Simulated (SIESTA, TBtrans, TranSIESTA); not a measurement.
# Transport through 1 layer of Au in Al(111), on the host's in-plane sites, first of a series, part 4 of 4

Aim: the trend of the conductance over a series that starts from 1 layer of Au in Al(111), on the host's in-plane sites. The current runs along the third cell vector; the first and last atoms are layers of the leads.

SIESTA 5.4.2, TranSIESTA 5.4.2 and TBtrans 5.4.2; LDA, numerical atomic orbitals (DZP), PseudoDojo norm-conserving files converted to PSML; Green functions with half-infinite leads (the session's first sound run).

So far, conductance (G₀): step 4 (T(E) at 0 V, 15 atoms, case layers 1) 0.851; step 6 (2 layers of Au in Al(111), on the host's in-plane sites, case …) 0.745; step 8 (3 layers of Au in Al(111), on the host's in-plane sites, case …) 0.695; step 10 (18 atoms, case layers 4) 0.663.

### Step 12. T(E) at 0 V, 18 atoms, case layers 5

This step: LDA, numerical atomic orbitals (DZP), PseudoDojo norm-conserving files converted to PSML; open system by non-equilibrium Green functions (TBtrans 5.4.2).

TBT.fdf reads:

```
TS.Voltage 0 eV
%block TBT.k
  18 0 0 0.0
  0 18 0 0.0
  0 0 1 0.0
%endblock TBT.k
%block TBT.Contour.line
  from -1.02 eV to 1.02 eV
  delta 0.04 eV
  method mid-rule
%endblock TBT.Contour.line
TBT.T.Bulk true
TBT.DOS.Gf true
TBT.T.Eig 0
TBT.Elecs.Eta 0.0001 eV
%include DEV.fdf
```

Run with:

```
$ OMP_NUM_THREADS=1 mpirun -n 4 tbtrans TBT.fdf > s4.tbt0.out
```

The program printed:

```text
[set-up: chosen lines alone; mixer, timer, moment and ruler lines and repeats of a warning are left out throughout]
                           *  WELCOME TO TBtrans  *
reinit: Reading from file TBT.fdf
reinit: System Label: DEV
tbt: Number of transport k-points = 164
tbt: Electronic temperature (reference)             =  300.0000 K
tbt: No applied bias
tbt:           >> Electrodes <<
tbt: >> Left
tbt:   Chemical shift                               =    0.000000 eV
tbt:   Electronic temperature                       =  300.000000 K
[...]
Overlap          :  S(37,6368)|@R=2 =   0.00
 Right principal cell is extending out with 384 elements:
    Atom 1 connects with atom 3
    Orbital 11 connects with orbital 37
    Hamiltonian value: |H(11,9826)|@R=-2 =  0.647E-07 eV
    Overlap          :  S(11,9826)|@R=-2 =   0.00
Region (12): [A]-device
  [ 4 -- 15 ]
  [ 1 -- 3 ]
  [ 4 -- 6 ]
  [ 16 -- 18 ]
  [ 12 -- 15 ]
Region (6): [TRI] device region
tbt: [memory] sum of electrode and sparse: 10.469 MB
tbt: Estimated file size of DEV.TBT.nc: 8.530 MB
[...]
Currents (ensure entire Fermi function window):
Left -> Right, V [V] / I [A]:  0.00000     V /  0.00000     A
Left -> Right, V [V] / P [W]:  0.00000     V /  0.00000     W
```

It took 26 s on 4 MPI ranks of Arm Neoverse V2, shared host; peak memory 0.21 GiB.

One spin. Transmission against energy, zero at the Fermi level:

```csv
energy (eV),transmission
-1.000,0.546
-0.840,0.623
-0.800,0.616
-0.600,0.561
-0.400,0.619
-0.200,0.634
0.000,0.673
0.200,0.708
0.400,0.745
0.600,0.715
0.800,0.737
0.840,0.745
1.000,0.714
```

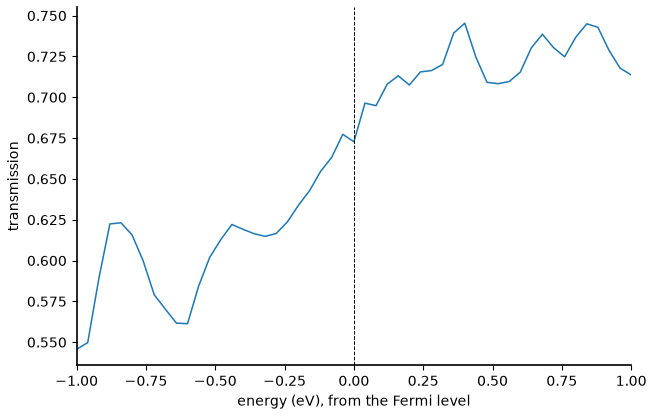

Transmission, plotted against energy.

The conductance is 0.680 G0, 20 % under that of the case layers 1. Per area that is a resistance of 0.00134 Ω µm², or 0.661 fΩ m² once the contact resistance of the lead's 1.343 channels (thermal mean) is taken off.

### Step 13. The junction at zero bias, 18 atoms, case layers 6

This step: LDA, numerical atomic orbitals (DZP), PseudoDojo norm-conserving files converted to PSML; open system by non-equilibrium Green functions (TranSIESTA 5.4.2).

System of this step: 6 layers of Au in Al(111), on the host's in-plane sites. The cell holds 18 atoms: 12 Al and 6 Au. Its edges and angles: a = 2.857 Å, b = 2.857 Å, c = 43.380 Å, α = 90.0°, β = 90.0°, γ = 60.0°. Regions: left electrode layer, 3 atoms (3 Al); scattering region, 12 atoms (6 Al and 6 Au); right electrode layer, 3 atoms (3 Al). The structure's axis is c.

Changed here: layers 6.

DEV.fdf reads:

```
SystemLabel DEV
NumberOfAtoms 18
NumberOfSpecies 2
%block ChemicalSpeciesLabel
  1 13 Al
  2 79 Au
%endblock ChemicalSpeciesLabel
LatticeConstant 1.0 Ang
%block LatticeVectors
  2.856711 0.000000 0.000000
  1.428356 2.473985 0.000000
  0.000000 0.000000 43.379850
%endblock LatticeVectors
AtomicCoordinatesFormat Ang
%block AtomicCoordinatesAndAtomicSpecies
  0.000000 0.000000 1.166248 1
  1.428356 0.824662 3.498743 1
  2.856711 1.649323 5.831238 1
  0.000000 0.000000 8.163733 1
  1.428356 0.824662 10.496228 1
  2.856711 1.649323 12.828723 1
  0.000000 0.000000 15.277463 2
  1.428356 0.824662 17.842448 2
  2.856711 1.649323 20.407433 2
  0.000000 0.000000 22.972418 2
  1.428356 0.824662 25.537402 2
  2.856711 1.649323 28.102387 2
  0.000000 0.000000 30.551127 1
  1.428356 0.824662 32.883622 1
  2.856711 1.649323 35.216117 1
  0.000000 0.000000 37.548613 1
  1.428356 0.824662 39.881108 1
  2.856711 1.649323 42.213603 1
%endblock AtomicCoordinatesAndAtomicSpecies
XC.Functional LDA
XC.Authors PW92
PAO.BasisSize DZP
PAO.EnergyShift 0.01 Ry
PAO.SplitNorm 0.15
Mesh.Cutoff 300 Ry
ElectronicTemperature 300 K
Spin non-polarized
MaxSCFIterations 200
SCF.MustConverge true
SCF.DM.Tolerance 0.002
SCF.H.Tolerance 0.03 eV
TS.SCF.DM.Tolerance 0.0001
TS.SCF.H.Tolerance 2.205e-04 Ry
SCF.Mixer.Method Pulay
SCF.Mixer.Weight 0.05
SCF.Mixer.History 10
WriteMullikenPop 1
%block kgrid.MonkhorstPack
  10 0 0 0.0
  0 10 0 0.0
  0 0 2 0.0
%endblock kgrid.MonkhorstPack
%block TS.Elecs
  Left
  Right
%endblock TS.Elecs
%block TS.Elec.Left
  HS ELEC.TSHS
  DM-init bulk
  chemical-potential Left
  semi-inf-direction -A3
  electrode-position 1
  bulk true
  Eta 0.0001 eV
  Out-of-core true
  tbt.Out-of-core false
%endblock TS.Elec.Left
%block TS.Elec.Right
  HS ELEC.TSHS
  DM-init bulk
  chemical-potential Right
  semi-inf-direction +A3
  electrode-position end -1
  bulk true
  Eta 0.0001 eV
  Out-of-core true
  tbt.Out-of-core false
%endblock TS.Elec.Right
%block TS.ChemPots
  Left
  Right
%endblock TS.ChemPots
%block TS.ChemPot.Left
  mu V/2
  contour.eq
    begin
      C-Left
      T-Left
    end
%endblock TS.ChemPot.Left
%block TS.Contour.C-Left
  part circle
  from -130.0 eV + V/2 to -10 kT + V/2
  points 40
  method g-legendre
%endblock TS.Contour.C-Left
%block TS.Contour.T-Left
  part tail
  from prev to inf
  points 10
  method g-fermi
%endblock TS.Contour.T-Left
%block TS.ChemPot.Right
  mu -V/2
  contour.eq
    begin
      C-Right
      T-Right
    end
%endblock TS.ChemPot.Right
%block TS.Contour.C-Right
  part circle
  from -130.0 eV - V/2 to -10 kT - V/2
  points 40
  method g-legendre
%endblock TS.Contour.C-Right
%block TS.Contour.T-Right
  part tail
  from prev to inf
  points 10
  method g-fermi
%endblock TS.Contour.T-Right
TS.Elecs.Neglect.Principal true
TS.Contours.Eq.Pole 2.5 eV
%block TS.Contours.nEq
  neq
%endblock TS.Contours.nEq
%block TS.Contour.nEq.neq
  part line
  from -|V|/2 - 5 kT to |V|/2 + 5 kT
  delta 0.02 eV
  method mid-rule
%endblock TS.Contour.nEq.neq
Diag.ParallelOverK true
SaveElectrostaticPotential true
DM.UseSaveDM true
SolutionMethod transiesta
TS.Voltage 0 eV
TS.SCF.dQ.Converge false
TS.Contours.nEq.Eta 0.005 eV
```

Run with:

```
$ OMP_NUM_THREADS=1 mpirun -n 4 siesta DEV.fdf > s5.scf0.out
```

The program printed:

```text
[...]
initatomlists: Number of atoms, orbitals, and projectors:     18   270   366
siesta: k-grid: Number of k-points = 116
ts: Voltage                                         =    0.0000 Volts
Attempting to read DM, EDM from TSDE file... Failed...
Attempting to read DM from file... Failed...
InitMesh: MESH = 30 x 30 x 480 = 432000
[...]
iscf     Eharris(eV)        E_KS(eV)     FreeEng(eV)     dDmax    Ef(eV) dHmax(eV)
[...]
ts-scf:   18   -25054.356528   -25054.357322   -25054.357322  0.000033 -5.012550  0.009457
[...]
ts-scf:   20   -25054.352908   -25054.354466   -25054.354466  0.000054 -5.012550  0.006809
ts-q:   131.079     8.038     0.941     8.038     0.941 -0.145E-03
ts-scf:   21   -25054.357177   -25054.355752   -25054.355752  0.000016 -5.012550  0.002365
[...]
SCF Convergence by DM+H criterion
max |DM_out - DM_in|         :     0.0000163954
max |H_out - H_in|      (eV) :     0.0023650635
     Q(TS) - Q(dev)          :    -0.0001453753
SCF cycle converged after 21 iterations
Total charge                  [Q]  :    149.99985
Excess charge                [dQ]  : -1.45375E-04
siesta:         Total =  -24853.855562
siesta:         Fermi =      -5.012550
Job completed
```

Wall time 5.1 min (4 MPI ranks); peak memory 1.2 GiB.

The open region is not held to a fixed charge; it ends 1.5e-4 electron under neutrality, which is small.

### Step 14. T(E) at 0 V, 18 atoms, case layers 6

This step: LDA, numerical atomic orbitals (DZP), PseudoDojo norm-conserving files converted to PSML; open system by non-equilibrium Green functions (TBtrans 5.4.2).

TBT.fdf is that of step 12.

Run with:

```
$ OMP_NUM_THREADS=1 mpirun -n 4 tbtrans TBT.fdf > s5.tbt0.out
```

The program printed:

```text
[set-up: chosen lines alone; mixer, timer, moment and ruler lines and repeats of a warning are left out throughout]
                           *  WELCOME TO TBtrans  *
reinit: Reading from file TBT.fdf
reinit: System Label: DEV
tbt: Number of transport k-points = 164
tbt: Electronic temperature (reference)             =  300.0000 K
tbt: No applied bias
tbt:           >> Electrodes <<
tbt: >> Left
tbt:   Chemical shift                               =    0.000000 eV
tbt:   Electronic temperature                       =  300.000000 K
[...]
Overlap          :  S(37,6368)|@R=2 =   0.00
 Right principal cell is extending out with 384 elements:
    Atom 1 connects with atom 3
    Orbital 11 connects with orbital 37
    Hamiltonian value: |H(11,9826)|@R=-2 =  0.647E-07 eV
    Overlap          :  S(11,9826)|@R=-2 =   0.00
Region (12): [A]-device
  [ 4 -- 15 ]
  [ 1 -- 3 ]
  [ 4 -- 6 ]
  [ 16 -- 18 ]
  [ 13 -- 15 ]
Region (5): [TRI] device region
tbt: [memory] sum of electrode and sparse: 10.046 MB
tbt: Estimated file size of DEV.TBT.nc: 8.721 MB
[...]
Currents (ensure entire Fermi function window):
Left -> Right, V [V] / I [A]:  0.00000     V /  0.00000     A
Left -> Right, V [V] / P [W]:  0.00000     V /  0.00000     W
```

The job ended after 25 s (4 MPI ranks; peak memory 0.22 GiB).

One spin. Table of transmission by energy, zero at the Fermi level:

```
energy (eV)  transmission
     -1.000         0.551
     -0.880         0.606
     -0.800         0.586
     -0.680         0.600
     -0.600         0.592
     -0.400         0.575
     -0.200         0.629
      0.000         0.667
      0.200         0.706
      0.320         0.748
      0.400         0.731
      0.560         0.735
      0.600         0.720
      0.800         0.730
      0.880         0.739
      1.000         0.724
```

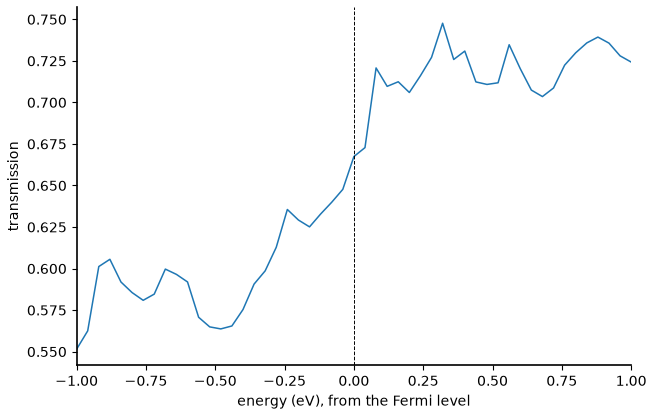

Transmission, plotted against energy.

The conductance is 0.666 G0, 22 % under that of the case layers 1. Per area that is a resistance of 0.00137 Ω µm², or 0.690 fΩ m² once the contact resistance of the lead's 1.343 channels (thermal mean) is taken off.

### Step 15. The series together

The series side by side:

```csv
case,conductance (G₀)
layers 1,0.8506
layers 2,0.7448
layers 3,0.6952
layers 4,0.6626
layers 5,0.6804
layers 6,0.6661
```

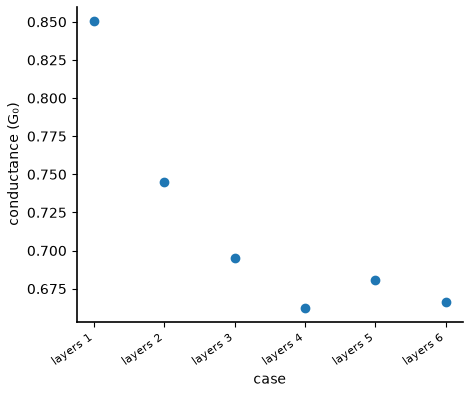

The series as plots.

The runs together. The transmission by energy, zero at the Fermi level:

| energy (eV) | layers 1 | layers 2 | layers 3 | layers 4 | layers 5 | layers 6 |
| --- | --- | --- | --- | --- | --- | --- |
| -1.000 | 0.891 | 0.671 | 0.604 | 0.565 | 0.546 | 0.551 |
| -0.800 | 0.921 | 0.681 | 0.632 | 0.613 | 0.616 | 0.586 |
| -0.600 | 0.909 | 0.659 | 0.600 | 0.611 | 0.561 | 0.592 |
| -0.400 | 0.873 | 0.714 | 0.640 | 0.618 | 0.619 | 0.575 |
| -0.320 | 0.872 | 0.733 | 0.644 | 0.638 | 0.615 | 0.599 |
| -0.200 | 0.834 | 0.763 | 0.655 | 0.664 | 0.634 | 0.629 |
| -0.080 | 0.874 | 0.747 | 0.694 | 0.663 | 0.663 | 0.640 |
| 0.000 | 0.852 | 0.742 | 0.707 | 0.662 | 0.673 | 0.667 |
| 0.200 | 0.889 | 0.764 | 0.700 | 0.720 | 0.708 | 0.706 |
| 0.400 | 0.905 | 0.806 | 0.739 | 0.724 | 0.745 | 0.731 |
| 0.600 | 0.957 | 0.801 | 0.765 | 0.711 | 0.715 | 0.720 |
| 0.800 | 0.929 | 0.843 | 0.812 | 0.757 | 0.737 | 0.730 |
| 0.880 | 0.924 | 0.853 | 0.802 | 0.772 | 0.743 | 0.739 |
| 1.000 | 0.913 | 0.845 | 0.767 | 0.732 | 0.714 | 0.724 |

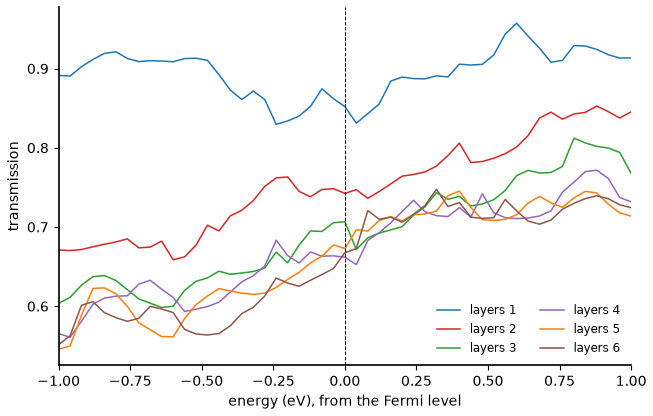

Transmission, plotted against energy.

### Step 16. The series

This step: conductance over a series of junctions (SIESTA post-processed).

The members are gathered to read the trend.

The conductance by layers:

```
layers  conductance (G0 = 2e²/h, a cell)
  1.00                             0.851
  2.00                             0.745
  3.00                             0.695
  4.00                             0.663
  5.00                             0.680
  6.00                             0.666
```

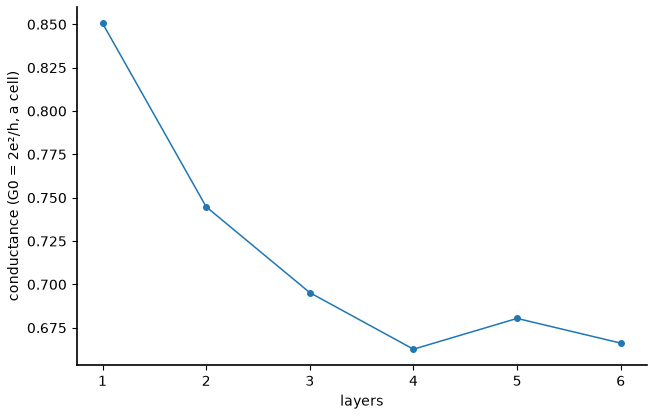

Conductance, plotted against layers.

### Step 17. What came out

```json
{
 "conductance, layers 1": "0.851 G₀",
 "conductance, layers 6": "0.666 G₀"
}
```

What this shows: The conductance goes from 0.851 to 0.666 G0 as the number of layers goes from 1 to 6, not monotonically: its largest value, 0.851 G0, lies at 1 and its least, 0.663 G0, at 4. In the case layers 1 the junction passes 63 % of what the lead's channels allow. The geometry stands as built, unrelaxed; at zero bias the first case bears forces up to 0.68 eV/Å on atoms away from the electrode layers. The transverse mesh and the energy step were not refined, so the conductance is not shown to be converged. TranSIESTA warns that the electrodes have fewer than the 20 k-points along the current that it recommends. The film keeps the host's in-plane lattice and layer stacking, a strained phase that need not be stable. Spin-orbit coupling is left out. Of the session's 22 records, 8 are not shown: repeated electrode runs and relaxations, cycles of the same form as earlier ones, some side tests of settings, or summaries that rest on unsound runs.

[Logs are printed without paths, hosts, clocks, repeated set-up lines and the standing remarks that a program may print on its own settings, such as how far it seeks lower states.]

[Hosts, paths, dates, database ids (printed as entryN), source tags and the programs' standing remarks are cut or masked in the printed files.]

[The hand estimate by Mott's formula is printed only where it lies within 25 % of the full integral.]
